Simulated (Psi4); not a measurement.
# Single-point calculation, with input and output: C$_{3}$HP

C$_{3}$HP, SMILES C#CC#P, computed with M06-2X/3-21G, RKS (Psi4 1.11).

The geometry comes from this level: GFN2-xTB.

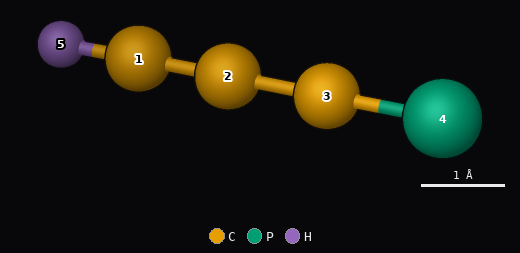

The structure as given in the input (ball-and-stick view, seen at a tilt; atoms are numbered from 1 in the order of the input).

Summary

| quantity | value |
| --- | --- |
| outcome | converged |
| total energy | −453.701131 hartree |
| basis functions | 42 |
| HOMO | −8.39 eV |
| LUMO | −1.14 eV |
| dipole moment | 1.29 D |
| hardware | 1 thread of Intel Xeon @ 2.90GHz (Ice Lake), 64 GiB of memory available, shared host |
| wall time | 8.1 s |
| peak memory | 0.89 GiB |

The input (job.dat)
```
memory 1.6 GB

molecule system {
  C      0.33642794     2.07238705    -1.50318265
  C      0.04013778     0.23457170    -0.16899821
  C     -0.29251071    -1.79278317     1.31109199
  P     -0.67096616    -4.15970294     3.04259134
  H      0.58693004     3.64554626    -2.68148358
  units au
  symmetry c1
}

set {
  basis                3-21G
  reference            rks
  puream               true
  scf_type             pk
  dft_radial_points    99
  dft_spherical_points 590
}

result = energy('m06-2x')
```

Launched with:
```bash
psi4 job.dat job.out -n 1
```

Log
```
Psi4 1.11 release

   => Loading Basis Set <=

    Name: 3-21G
    Role: ORBITAL
    Keyword: BASIS

         ---------------------------------------------------------
                                   SCF
                              RKS Reference
                        1 Threads,   1525 MiB Core
         ---------------------------------------------------------

  ==> Geometry <==

    Molecular point group: c1
    Full point group: C1

    Geometry (in Bohr), charge = 0, multiplicity = 1:

       Center              X                  Y                   Z               Mass
    ------------   -----------------  -----------------  -----------------  -----------------
         C            0.618594980815     3.822823812488    -2.785955987858    12.000000000000
         C            0.322304820815     1.985008462488    -1.451771547858    12.000000000000
         C           -0.010343669185    -0.042346407512     0.028318652142    12.000000000000
         P           -0.388799119185    -2.409266177512     1.759818002142    30.973761998420
         H            0.869097080815     5.395983022488    -3.964256917858     1.007825032230

  Running in c1 symmetry.

  Rotational constants: A =  63352.65606  B =      0.08941  C =      0.08941 [cm^-1]
  Rotational constants: A = 1899264848.09516  B =   2680.47687  C =   2680.47422 [MHz]
  Nuclear repulsion =  102.654797569829100

  Charge       = 0
  Multiplicity = 1
  Electrons    = 34
  Nalpha       = 17
  Nbeta        = 17

  ==> Algorithm <==

  SCF Algorithm Type is PK.
  DIIS enabled.
  MOM disabled.
  Fractional occupation disabled.
  Guess Type is SAD.
  Energy threshold   = 1.00e-06
  Density threshold  = 1.00e-06
  Integral threshold = 1.00e-12

  ==> Primary Basis <==

  Basis Set: 3-21G
    Blend: 3-21G
    Number of shells: 24
    Number of basis functions: 42
    Number of Cartesian functions: 42
    Spherical Harmonics?: true
    Max angular momentum: 1

  ==> DFT Potential <==

   => LibXC <=

    Version 7.1.2

   => Composite Functional: M06-2X <=

    Deriv               =              1
    GGA                 =           TRUE
    Meta                =           TRUE

    Exchange Hybrid     =           TRUE
    MP2 Hybrid          =          FALSE

   => Exchange Functionals <=

    1.0000   XC_HYB_MGGA_X_M06_2X

   => Exact (HF) Exchange <=

    0.5400               HF

   => Correlation Functionals <=

    1.0000   XC_MGGA_C_M06_2X

   => LibXC Density Thresholds  <==

    XC_MGGA_C_M06_2X:  1.00E-12
    XC_HYB_MGGA_X_M06_2X:  1.00E-15

   => Molecular Quadrature <=

    Radial Scheme          =       TREUTLER
    Pruning Scheme         =           NONE
    Nuclear Scheme         =       TREUTLER

    Blocking Scheme        =         OCTREE
    BS radius alpha        =              1
    Pruning alpha          =              1
    Radial Points          =             99
    Spherical Points       =            590
    Total Points           =         273938
    Total Blocks           =           2049
    Max Points             =            256
    Max Functions          =             40
    Weights Tolerance      =       1.00E-15

  ==> Integral Setup <==

  Using in-core PK algorithm.
   Calculation information:
      Number of atoms:                   5
      Number of AO shells:              24
      Number of primitives:             45
      Number of atomic orbitals:        42
      Number of basis functions:        42

      Integral cutoff                 1.00e-12
      Number of threads:                 1

  Performing in-core PK
  Using 816312 doubles for integral storage.
  We computed 38703 shell quartets total.
  Whereas there are 45150 unique shell quartets.

  ==> DiskJK: Disk-Based J/K Matrices <==

    J tasked:                  Yes
    K tasked:                  Yes
    wK tasked:                  No
    Memory [MiB]:              485
    Schwarz Cutoff:          1E-12

  Cached 100.0% of DFT collocation blocks in 0.644 [GiB].

  Minimum eigenvalue in the overlap matrix is 6.2151623690E-04.
  Reciprocal condition number of the overlap matrix is 1.7159867576E-04.
    Using symmetric orthogonalization.

  ==> Pre-Iterations <==

  SCF Guess: Superposition of Atomic Densities via on-the-fly atomic UHF (no occupation information).

   -------------------------
    Irrep   Nso     Nmo
   -------------------------
     A         42      42
   -------------------------
    Total      42      42
   -------------------------

  ==> Iterations <==

                        Total Energy        Delta E     RMS |[F,P]|

   @RKS iter SAD:  -453.05172652427200   -4.53052e+02   0.00000e+00
   @RKS iter   1:  -453.58877472669252   -5.37048e-01   1.04794e-02 DIIS/ADIIS
   @RKS iter   2:  -453.42968493148294    1.59090e-01   1.51232e-02 DIIS/ADIIS
   @RKS iter   3:  -453.69336344433412   -2.63679e-01   2.59556e-03 DIIS/ADIIS
   @RKS iter   4:  -453.70075310521150   -7.38966e-03   6.41078e-04 DIIS/ADIIS
   @RKS iter   5:  -453.70098147116619   -2.28366e-04   3.63640e-04 DIIS/ADIIS
   @RKS iter   6:  -453.70111784372983   -1.36373e-04   1.19102e-04 DIIS/ADIIS
   @RKS iter   7:  -453.70113034214017   -1.24984e-05   2.91309e-05 DIIS
   @RKS iter   8:  -453.70113124654381   -9.04404e-07   1.99039e-06 DIIS
   @RKS iter   9:  -453.70113125420249   -7.65868e-09   1.99399e-07 DIIS
  Energy and wave function converged.

  ==> Post-Iterations <==

   Electrons on quadrature grid:
      Ntotal   =   34.0000001130 ; deviation = 1.130e-07

    Orbital Energies [Eh]
    ---------------------

    Doubly Occupied:

       1A    -77.524897     2A    -10.552442     3A    -10.532526
       4A    -10.529924     5A     -6.842186     6A     -4.949561
       7A     -4.948354     8A     -4.948353     9A     -0.908813
      10A     -0.825703    11A     -0.706146    12A     -0.614127
      13A     -0.429037    14A     -0.429036    15A     -0.420299
      16A     -0.308342    17A     -0.308341

    Virtual:

      18A     -0.041774    19A     -0.041766    20A      0.160848
      21A      0.169241    22A      0.169459    23A      0.181076
      24A      0.294408    25A      0.439814    26A      0.488764
      27A      0.488767    28A      0.536178    29A      0.694651
      30A      0.745240    31A      0.745281    32A      0.848686
      33A      0.848689    34A      0.951255    35A      0.951451
      36A      1.071154    37A      1.090994    38A      1.210457
      39A      1.283202    40A      1.421316    41A      1.962139
      42A      2.057387

    Final Occupation by Irrep:
              A
    DOCC [    17 ]
    NA   [    17 ]
    NB   [    17 ]

  @RKS Final Energy:  -453.70113125420249

   => Energetics <=

    Nuclear Repulsion Energy =            102.6547975698290998
    One-Electron Energy =                -825.9006075596873870
    Two-Electron Energy =                 288.4328482606350121
    DFT Exchange-Correlation Energy =     -18.8881695249791868
    Empirical Dispersion Energy =           0.0000000000000000
    VV10 Nonlocal Energy =                  0.0000000000000000
    Total Energy =                       -453.7011312542024939

Computation Completed

Properties will be evaluated at   0.000000,   0.000000,   0.000000 [a0]

Properties computed using the SCF density matrix

 Multipole Moments:

 ------------------------------------------------------------------------------------
     Multipole            Electronic (a.u.)      Nuclear  (a.u.)        Total (a.u.)
 ------------------------------------------------------------------------------------

 L = 1.  Multiply by 2.5417464519 to convert [e a0] to [Debye]
 Dipole X            :         -0.5553213            0.6204471            0.0651257
 Dipole Y            :         -3.4476785            3.8499056            0.4022271
 Dipole Z            :          2.5239498           -2.8234402           -0.2994904
 Magnitude           :                                                    0.5056901

 ------------------------------------------------------------------------------------

	total time  =          6 seconds =       0.10 minutes

    Psi4 run time: 0:00:06.70
```

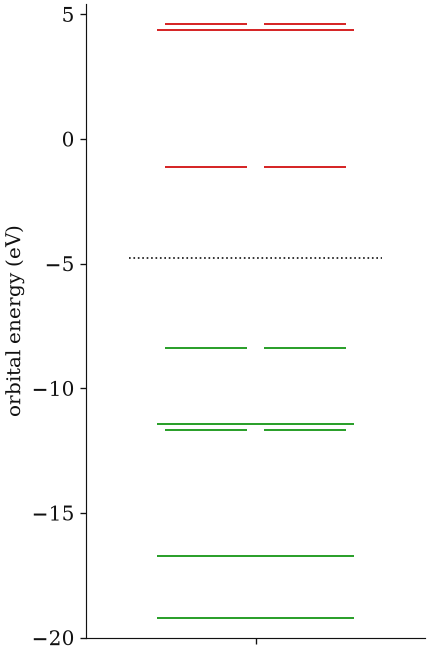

Orbital energies near the frontier; the dotted line parts filled from empty levels, and levels within 0.02 eV of each other stand side by side. Highest filled −8.39 eV, lowest empty −1.14 eV, 7.25 eV apart.
